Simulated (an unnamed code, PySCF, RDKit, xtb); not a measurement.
**Which structure has the formula AlBGeH4Cl2?**

Given the formula AlBGeH4Cl2 and nothing else, which arrangement of the atoms is the most stable in the gas at 400 K, and what are its properties?

Plan: many cheap relaxations first (GFN2-xTB), then density-functional screening, relaxation at PBE0-D3(BJ)/pcseg-1, vibrations and a final energy. The numbers are computed, not measured.

7 further runs of the same task are left out: 7 set aside as unsound or not needed.

### 1 Possible bonding patterns

All bonding patterns within simple valence rules are listed by program: one Lewis structure each, at most two rings and one unusual centre or charged pair. O–O, O–halogen and N–halogen bonds and N–N–N chains are not drawn. That gives 54 candidates.

c009 [Cl][Al]([Cl])[BH][GeH3]; c013 [AlH2][B](Cl)[GeH2][Cl]; c015 [AlH3-][B+][GeH]([Cl])[Cl]; c042 [Cl][AlH2-][B+][GeH2][Cl]; c090 [BH2][Ge+]([Cl])[AlH2-][Cl]; c094 [BH2][Al-]([Cl])([Cl])[GeH2+]; c114 [BH2][Ge]([AlH2])([Cl])[Cl]; c124 Cl[B+][AlH2-][GeH2][Cl]; c129 [BH+][Al-]([Cl])([Cl])[GeH3]; c190 Cl[B](Cl)[AlH2-][GeH2+]; c242 [AlH2][B-](Cl)(Cl)[GeH2+]; c306 [AlH2][BH2-][Ge+]([Cl])[Cl]; c344 [BH3-][GeH+][Al]([Cl])[Cl]; c353 [BH+][Al@H-]([Cl])[GeH2][Cl]; c370 [BH3-][Ge+]([Cl])[AlH][Cl]; c377 Cl[BH][Al]([Cl])[GeH3]; c382 [Cl][AlH][B](Cl)[GeH3]; c393 Cl[BH][Al@H-]([Cl])[GeH2+]; c452 [AlH3-][GeH+][B](Cl)Cl; c507 [Cl][AlH][B@H-](Cl)[GeH2+]; c515 [Cl][AlH][BH][GeH2][Cl]; c536 [Cl][Al]([Cl])[BH2-][GeH2+]; c559 [Cl][Al+][B@H-](Cl)[GeH3]; c561 [AlH+][B@H-](Cl)[GeH2][Cl]; c576 [AlH2][GeH2][B](Cl)Cl; c619 Cl[B+][Al@H-]([Cl])[GeH3]; c625 Cl[BH2-][GeH+][AlH][Cl]; c632 [AlH2][B@H-](Cl)[GeH+][Cl]; c636 [BH2][AlH2-][Ge+]([Cl])[Cl]; c645 [AlH+][BH2-][GeH]([Cl])[Cl]; c655 [BH+][AlH2-][GeH]([Cl])[Cl]; c667 [BH2][GeH+][AlH-]([Cl])[Cl]; c676 [AlH2][Ge+]([Cl])[BH2-]Cl; c681 [Cl][AlH][BH2-][GeH+][Cl]; c683 [AlH3-][Ge+]([Cl])[BH]Cl; c710 [AlH+][B-](Cl)(Cl)[GeH3]; c714 [BH3-][Al+][GeH]([Cl])[Cl]; c724 Cl[B](Cl)[AlH][GeH3]; c740 [Cl][AlH-]([Cl])[B+][GeH3]; c793 Cl[BH-](Cl)[Al+][GeH3]; and 14 more.

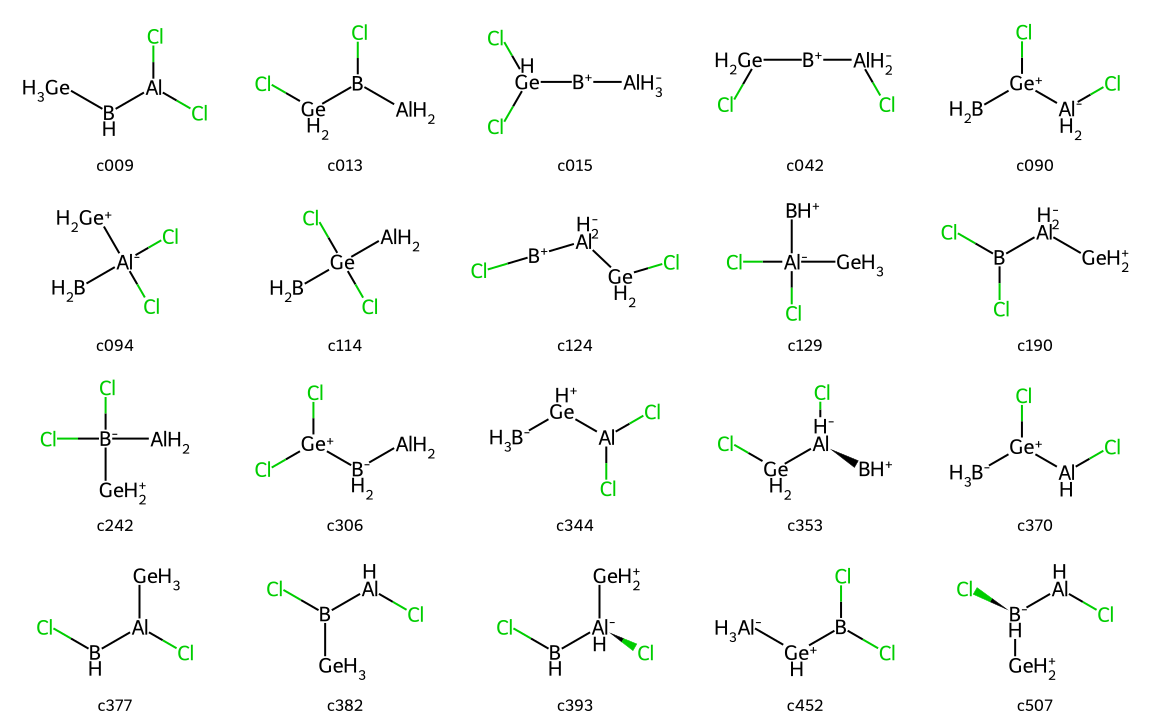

Structural formulas of the candidates (the first 20).

Candidates are built by distance geometry, with a force field where one applies, in up to four conformers (letters a to d). 10 starts with atoms placed at random are added, to find patterns that the rules miss.

### 2 First filter: tight binding

All 99 starts are relaxed the same way. One of them, c681a (enumerated, embedded by distance geometry), in full:

Contents of start.xyz:

```xyz
9
c681a
Al    -1.829094     2.690835     1.591892
B     -0.988008     1.135699     0.533096
Cl    -4.013491     3.005347     1.665222
Cl     1.539009     2.025205     2.904662
Ge     1.041545     1.315930     0.799177
H     -0.942292     3.375706     2.749060
H     -1.260293     0.067732     0.929906
H     -1.124929     1.232353    -0.643025
H      1.887245     2.486635     0.014596
```

The run is started by

```sh
$ xtb start.xyz --gfn 2 --opt
```

Log, shortened:

```text
* xtb version 6.7.1
[...]
          :  # basis functions                  48          :
[...]
          :  # electrons                        28          :
[...]
          :  Hamiltonian                  GFN2-xTB          :
[...]
          :  net charge                          0          :
          :  unpaired electrons                  0          :
[...]
   *** convergence criteria satisfied after 19 iterations ***
[...]
   *** GEOMETRY OPTIMIZATION CONVERGED AFTER 15 ITERATIONS ***
[...]
   *** convergence criteria satisfied after 3 iterations ***
[...]
         ::                     SUMMARY                     ::
         :::::::::::::::::::::::::::::::::::::::::::::::::::::
         :: total energy             -15.484504480641 Eh    ::
         :: gradient norm              0.000702826992 Eh/a0 ::
         :: HOMO-LUMO gap              2.206555443668 eV    ::
         ::.................................................::
         :: SCC energy               -15.537994282776 Eh    ::
         :: -> isotropic ES            0.034362414319 Eh    ::
         :: -> anisotropic ES          0.003629156418 Eh    ::
         :: -> anisotropic XC         -0.004874217496 Eh    ::
         :: -> dispersion             -0.007501180687 Eh    ::
         :: repulsion energy           0.053489802135 Eh    ::
         :: add. restraining           0.000000000000 Eh    ::
         :: total charge              -0.000000000000 e     ::
         :::::::::::::::::::::::::::::::::::::::::::::::::::::
[...]
        14        2.0000           -0.3697267             -10.0608 (HOMO)
        15                         -0.2886373              -7.8542 (LUMO)
[...]
          | TOTAL ENERGY              -15.484504480641 Eh   |
          | GRADIENT NORM               0.000702826992 Eh/α |
          | HOMO-LUMO GAP               2.206555443668 eV   |
           -------------------------------------------------
[...]
```

### 3 Distinct minima at GFN2-xTB

98 of the 99 relaxations converged; 19 ended on a minimum already found. 79 distinct structures remain, the lowest 22 here:

```csv
label,start,SMILES after,spin,energy (kcal/mol),note
c090b,drawn,[Cl][AlH]1[H][BH2][Ge][Cl]1 ‡,singlet,0.0,bonds changed
c114a,drawn,[BH2]1[Cl]2[AlH2][Cl][Ge]12 ‡,singlet,0.1,bonds changed
c714a,drawn,[BH3][Al]([Cl])[GeH][Cl] ‡,singlet,10.3,H-bridged
c625a,drawn,[Cl][AlH]1[Cl][BH2][GeH]1 ‡,singlet,10.5,bonds changed
c344a,drawn,[BH3][GeH][Al]([Cl])[Cl] ‡,singlet,13.0,
c561a,drawn,[Cl][Al]1[BH2][GeH2][Cl]1 ‡,singlet,14.2,bonds changed
c985b,drawn,[BH2][AlH]1[Cl][GeH][Cl]1 ‡,singlet,14.9,bonds changed
c667a,drawn,[BH2][AlH]1[Cl][GeH][Cl]1 ‡,singlet,15.8,bonds changed
c536b,drawn,[Cl][Al]1([Cl])[BH2][GeH2]1 ‡,singlet,15.8,bonds changed
c823a,drawn,[BH]1[Cl][AlH2][Cl][GeH]1 ‡,singlet,15.8,bonds changed
c536a,drawn,[Cl][Al]1([Cl])[BH2][GeH2]1 ‡,singlet,16.0,bonds changed
c370b,drawn,[BH3][Ge]([Cl])[AlH][Cl] ‡,singlet,17.8,
c993,random and drawn,[BH3][Ge]([Cl])[AlH][Cl] ‡,singlet,18.0,
c636b,drawn,[BH2][AlH2]1[Cl][Ge]1[Cl] ‡,singlet,18.6,bonds changed
c873a,drawn,[BH2][GeH2][Al]([Cl])[Cl],singlet,18.8,
c829b,drawn,[AlH3][Cl][BH]1[Cl][Ge]1 ‡,singlet,19.8,bonds changed
c306a,drawn,[Cl][Ge]1[BH2][AlH2][Cl]1 ‡,singlet,20.3,bonds changed
c645a,drawn,[Cl][AlH]1[BH2][GeH]1[Cl] ‡,singlet,23.5,bonds changed
c681a,drawn,[Cl][AlH][BH2][GeH][Cl] ‡,singlet,23.6,
c874,random,[Cl][AlH2][Cl][BH][GeH] ‡,singlet,24.7,
c655a,drawn,[Cl][AlH][BH2][GeH][Cl] ‡,singlet,25.2,bonds changed
c015a,drawn,[BH]1[AlH2][Cl][GeH][Cl]1 ‡,singlet,27.6,bonds changed
```

‡ marks the bonded skeleton alone, with all bonds drawn single: no Lewis structure was assigned that passes a check against the bond lengths.

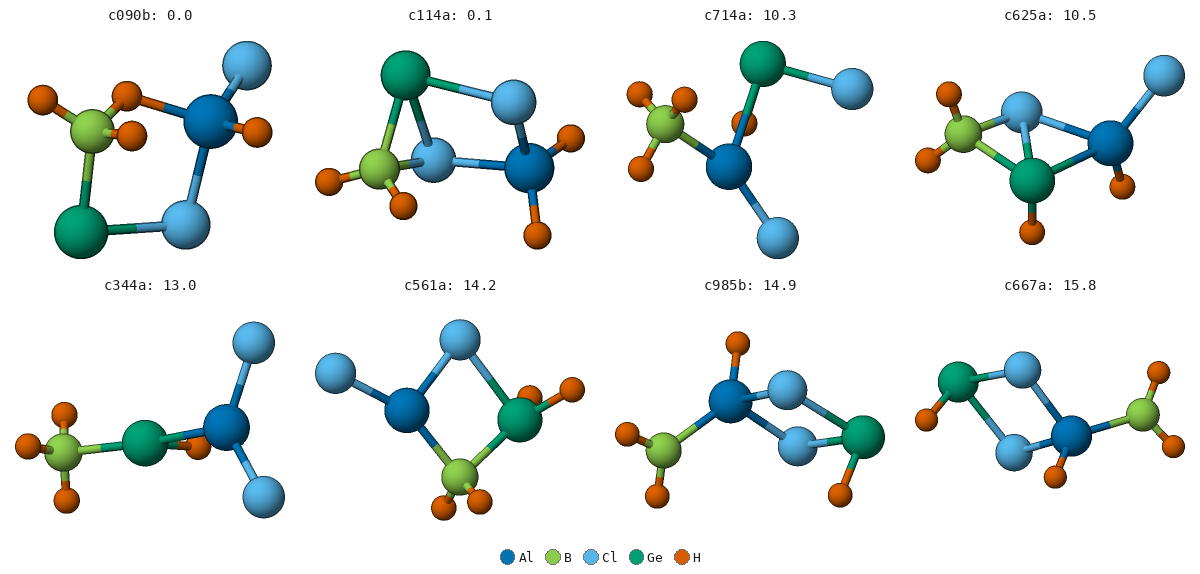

The 8 lowest minima that did not fall apart, with their GFN2-xTB energies in kcal/mol.

### 4 Single points on the low minima

A choice of the minima (the low ones first, few conformers of a pattern, up to a cap) and the lowest that fell apart get a single point at r2SCAN-D4/def2-SVP on the tight-binding geometry, and one at HF/STO-3G for comparison. The lowest singlets are also tried as triplets at the same geometry (label ending in t). Within 25 kcal/mol but not screened, among others: c306a, c645a, c681a, c874. The first, c090b:

Contents of input.yaml:

```yaml
crystal:
  periodic: [false, false, false]
  atoms:
    - {symbol: Al, position_ang: [-1.416845, 0.419815, 2.796340]}
    - {symbol: B, position_ang: [-1.047797, -2.032676, 2.011379]}
    - {symbol: Cl, position_ang: [-0.967455, 0.849042, 0.705848]}
    - {symbol: Cl, position_ang: [-3.038675, 1.482978, 3.403836]}
    - {symbol: Ge, position_ang: [-0.614001, -1.356605, 0.057775]}
    - {symbol: H, position_ang: [-0.052824, -1.806114, 2.652459]}
    - {symbol: H, position_ang: [-1.443259, -3.137150, 2.151859]}
    - {symbol: H, position_ang: [-0.079041, 0.647892, 3.517937]}
    - {symbol: H, position_ang: [-1.945942, -1.207863, 2.529674]}
basis:
  gaussian: {orbitals: def2-SVP}
hamiltonian: {xc: r2scan, dispersion: d4}
scf: {lower_state_search: off}
output: {orbitals: {seedname: orbitals}}
```

The run is started by

```sh
$ dft run input.yaml --threads 2 --pin off --max-ram 4350MiB --events-out events.jsonl --progress --plain --runs-dir runs
```

Log, shortened:

```text
Warning: RAYON_NUM_THREADS=2 ignored (pool sized by the plan → 2); use --threads N
Functional definition: r2SCAN
  name "r2SCAN"
[...]
1320 factors; their error is unknown
[...]
mean field -88883.86069359 eV, -3266.4216328448 hartree, gradient 2.4e-6 eV, S^2 0.000000; 0 other end points of the search recorded, 0 dependent functions left out
reference -88883.86070519 eV, -3266.4216332711 hartree; 44, 44 occupied and 76, 76 virtual orbitals, 1320 factors
Total energy: -88883.93266277 eV, -3266.4242776632 hartree
Checks for a lower state left out: stability, starts, cluster_reference, orbital_swaps, neighbouring_geometries, increment
```

Run time: 1.8 s. Hardware: 2 threads of Intel Xeon 6975P-C (Granite Rapids), shared host.

Relative energies in kcal/mol, each column from its lowest structure that stays in one piece:

```csv
label,SMILES,spin,GFN2-xTB,HF/STO-3G,r2SCAN-D4/def2-SVP
c536a,[Cl][Al]1([Cl])[BH2][GeH2]1 ‡,singlet,16.0,32.0,0.0
c536b,[Cl][Al]1([Cl])[BH2][GeH2]1 ‡,singlet,15.8,32.2,0.1
c561a,[Cl][Al]1[BH2][GeH2][Cl]1 ‡,singlet,14.2,22.4,1.5
c873a,[BH2][GeH2][Al]([Cl])[Cl],singlet,18.8,0.0,2.1
c090b,[Cl][AlH]1[H][BH2][Ge][Cl]1 ‡,singlet,0.0,54.5,15.0
c344a,[BH3][GeH][Al]([Cl])[Cl] ‡,singlet,13.0,54.6,16.7
c370b,[BH3][Ge]([Cl])[AlH][Cl] ‡,singlet,17.8,67.0,30.2
c030,[Cl][Al]1([Cl])[BH2][Ge]1.[H][H] ‡,singlet,40.0,97.7,30.5
c993,[BH3][Ge]([Cl])[AlH][Cl] ‡,singlet,18.0,67.3,30.7
c114a,[BH2]1[Cl]2[AlH2][Cl][Ge]12 ‡,singlet,0.1,63.8,36.1
c625a,[Cl][AlH]1[Cl][BH2][GeH]1 ‡,singlet,10.5,81.9,38.9
c667a,[BH2][AlH]1[Cl][GeH][Cl]1 ‡,singlet,15.8,57.5,41.1
c985b,[BH2][AlH]1[Cl][GeH][Cl]1 ‡,singlet,14.9,58.5,41.1
c714a,[BH3][Al]([Cl])[GeH][Cl] ‡,singlet,10.3,124.9,41.4
c536at,[Cl][Al]1([Cl])[BH2][GeH2]1 ‡,triplet,–,–,44.6
c823a,[BH]1[Cl][AlH2][Cl][GeH]1 ‡,singlet,15.8,84.8,47.2
c829b,[AlH3][Cl][BH]1[Cl][Ge]1 ‡,singlet,19.8,115.3,50.4
c636b,[BH2][AlH2]1[Cl][Ge]1[Cl] ‡,singlet,18.6,105.3,52.8
c561at,[Cl][Al]1[BH2][GeH2][Cl]1 ‡,triplet,–,–,90.1
```

‡ marks the bonded skeleton alone, with all bonds drawn single: no Lewis structure was assigned that passes a check against the bond lengths.

Measured from c536a, GFN2-xTB misplaces c114a by 52 kcal/mol against r2SCAN-D4/def2-SVP, so minima dropped on its energies alone could hide the lowest isomer.

### 5 A second chance for lost patterns

Some ordinary bonding patterns rearranged or fell apart under GFN2-xTB. Their starts are relaxed at r2SCAN-D4/def2-SVP instead (label ending in r). The first, c114ar:

Contents of input.yaml:

```yaml
crystal:
  periodic: [false, false, false]
  atoms:
    - {symbol: Al, position_ang: [1.043031, 1.688637, 0.182647]}
    - {symbol: B, position_ang: [-2.311288, 1.297940, 1.622113]}
    - {symbol: Cl, position_ang: [-1.377348, 4.513931, 0.901951]}
    - {symbol: Cl, position_ang: [0.016404, 2.741886, 3.644074]}
    - {symbol: Ge, position_ang: [-0.760246, 2.535630, 1.628054]}
    - {symbol: H, position_ang: [-2.806694, 1.033062, 0.589683]}
    - {symbol: H, position_ang: [-2.651056, 0.785297, 2.633983]}
    - {symbol: H, position_ang: [0.821253, 0.300554, -0.601462]}
    - {symbol: H, position_ang: [2.394357, 2.487718, -0.014415]}
basis:
  gaussian:
    orbitals: def2-SVP
hamiltonian:
  xc: {name: r2SCAN}
  dispersion: d4
scf:
  lower_state_search: "off"
relax:
  f_tol: 0.01
output: {orbitals: {seedname: orbitals}}
```

The run is started by

```sh
$ dft run input.yaml --threads 2 --pin off --max-ram 4350MiB --events-out events.jsonl --progress --plain --runs-dir runs
```

Log, shortened:

```text
Warning: RAYON_NUM_THREADS=2 ignored (pool sized by the plan → 2); use --threads N
[...]
[... 2 set-up lines as earlier in the session ...]
[...]
1320 factors; their error is unknown
[...]
mean field -88882.38371885 eV, -3266.3673550241 hartree, gradient 2.4e-6 eV, S^2 0.000000; 0 other end points of the search recorded, 0 dependent functions left out
[...]
reference -88882.38373082 eV, -3266.3673554642 hartree; 44, 44 occupied and 76, 76 virtual orbitals, 1320 factors
[...]
Atom 5 at    -3.706806     1.553979     1.025436 Å, force    -0.002087    -0.000734    -0.000302 eV/Å
Atom 6 at    -2.772255     1.858428     2.905671 Å, force     0.001605     0.001667    -0.000447 eV/Å
Atom 7 at     2.300295     0.421745     0.106381 Å, force    -0.000028    -0.000183    -0.000816 eV/Å
Atom 8 at     1.905589     3.227097    -0.036583 Å, force     0.000178    -0.000038     0.000682 eV/Å
Dipole moment:     0.073259    -0.205657    -0.217704 e Å
Checks for a lower state left out: stability, starts, cluster_reference, orbital_swaps, neighbouring_geometries, increment
```

Wall time 1.7 min (2 threads of Intel Xeon 6975P-C (Granite Rapids), shared host).

Energies at r2SCAN-D4/def2-SVP after that relaxation, from the lowest structure of the screen (which was not relaxed at this level):

```csv
label,SMILES,spin,energy (kcal/mol)
c114ar,[BH2]1[Cl][Ge]12[AlH2][Cl]2 ‡,singlet,27.4
c724ar,Cl[B](Cl)[AlH][GeH3],singlet,33.4
c811ar,[Cl][BH][AlH]1[Cl][GeH2]1 ‡,singlet,34.3
c863ar,[AlH2][Ge@H]([Cl])[BH]Cl,singlet,37.9
```

‡ marks the bonded skeleton alone, with all bonds drawn single: no Lewis structure was assigned that passes a check against the bond lengths.

### 6 Third filter: density-functional geometries

6 candidates are relaxed at PBE0-D3(BJ)/pcseg-1 (chosen among the lowest in one piece). The first, c536a:

Contents of input.yaml:

```yaml
crystal:
  periodic: [false, false, false]
  atoms:
    - symbol: Al
      position_ang: [-1.195477, 2.811219, 1.879476]
    - symbol: B
      position_ang: [-1.426372, 1.002873, 0.724172]
    - symbol: Cl
      position_ang: [-1.983419, 4.535493, 1.121689]
    - symbol: Cl
      position_ang: [-0.629507, 2.867000, 3.841872]
    - symbol: Ge
      position_ang: [0.506362, 1.289798, 0.525544]
    - symbol: H
      position_ang: [-2.079059, 1.260539, -0.223079]
    - symbol: H
      position_ang: [-1.735689, 0.110499, 1.429788]
    - symbol: H
      position_ang: [1.595963, 1.090584, 1.590025]
    - symbol: H
      position_ang: [1.213676, 2.360371, -0.322689]
basis:
  gaussian:
    orbitals: pcseg-1.json
hamiltonian:
  xc: pbe0
  dispersion: d3bj
scf:
  lower_state_search: off
relax:
  f_tol: 0.003
```

The basis set pcseg-1 is read from a file made from the Basis Set Exchange's data (not shown).

The run is started by

```sh
$ dft run input.yaml --threads 2 --pin off --max-ram 4350MiB --events-out events.jsonl --progress --plain --runs-dir runs
```

Log, shortened:

```text
Warning: RAYON_NUM_THREADS=2 ignored (pool sized by the plan → 2); use --threads N
[...]
Functional definition: PBE0
  name "PBE0"
[...]
1211 factors; integrals over basis functions are off by at most 3.0e-4 eV
[...]
mean field -88877.41400008 eV, -3266.1847212280 hartree, gradient 4.9e-6 eV, S^2 0.000000; 0 other end points of the search recorded, 0 dependent functions left out
[...]
Atom 5 at    -1.931102     1.413827    -0.362422 Å, force     0.000023     0.000038    -0.000070 eV/Å
Atom 6 at    -1.789228     0.745017     1.627223 Å, force    -0.000256     0.000023    -0.000048 eV/Å
Atom 7 at     1.609850     1.028633     1.696449 Å, force     0.000289    -0.000193     0.000248 eV/Å
Atom 8 at     1.397705     1.857549    -0.672417 Å, force     0.000148     0.000203     0.000097 eV/Å
Dipole moment:     0.441353    -0.339659    -0.348319 e Å
Checks for a lower state left out: stability, starts, cluster_reference, orbital_swaps, neighbouring_geometries, increment
```

It took 51 s on 2 threads of Intel Xeon 6975P-C (Granite Rapids), shared host.

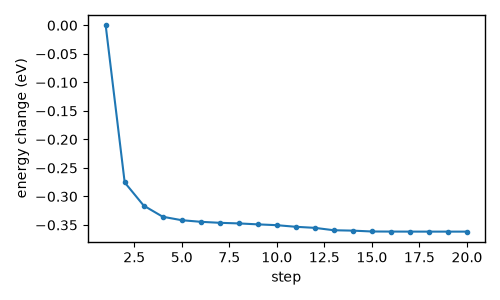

Energy along the run, all evaluated steps.

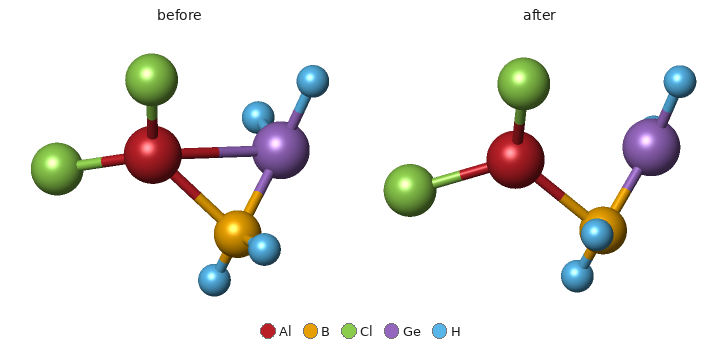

Before and after, at one scale.

After the run. Bond lengths: Al1–B2 2.142 Å, Al1–Cl3 2.097 Å, Al1–Cl4 2.103 Å, B2–Ge5 1.919 Å, B2–H6 1.197 Å, B2–H7 1.225 Å, Ge5–H8 1.534 Å, Ge5–H9 1.533 Å. Some angles: Al1–B2–Ge5 87.8°, B2–Al1–Cl3 117.7°, B2–Al1–Cl4 122.6°, Cl3–Al1–Cl4 116.4°, Al1–B2–H6 106.2°, Al1–B2–H7 73.6°, Ge5–B2–H6 120.8°, Ge5–B2–H7 118.6°, B2–Ge5–H8 126.0°, B2–Ge5–H9 122.7°.

### 7 After refinement

```csv
label,spin,r2SCAN-D4/def2-SVP (kcal/mol),"PBE0-D3(BJ)/pcseg-1, relaxed (kcal/mol)",time,note
c536a,singlet,0.0,0.0,51 s,
c536b,singlet,0.1,0.0,49 s,same minimum as c536a
c873a,singlet,2.1,2.7,25 s,
c561a,singlet,1.5,3.6,25 s,
c344a,singlet,16.7,4.5,72 s,rearranged to [Cl][Al]([Cl])[GeH]1[H][BH2]1 ‡
c090b,singlet,15.0,11.7,38 s,rearranged to [Cl][AlH]12[H][BH]([H]1)[Ge][Cl]2 ‡
```

‡ marks the bonded skeleton alone, with all bonds drawn single: no Lewis structure was assigned that passes a check against the bond lengths.

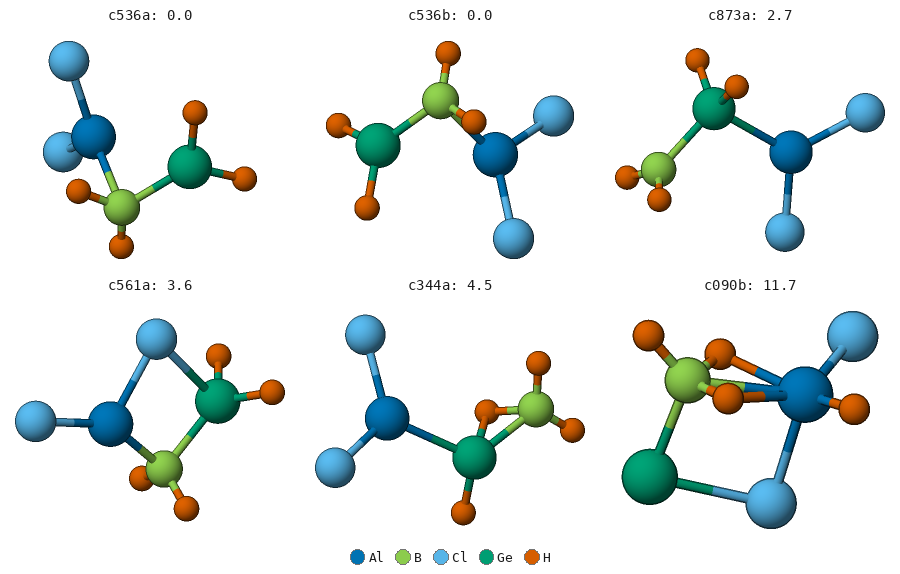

The relaxed structures, with energies at PBE0-D3(BJ)/pcseg-1 in kcal/mol.

[end of part 1 of 3]
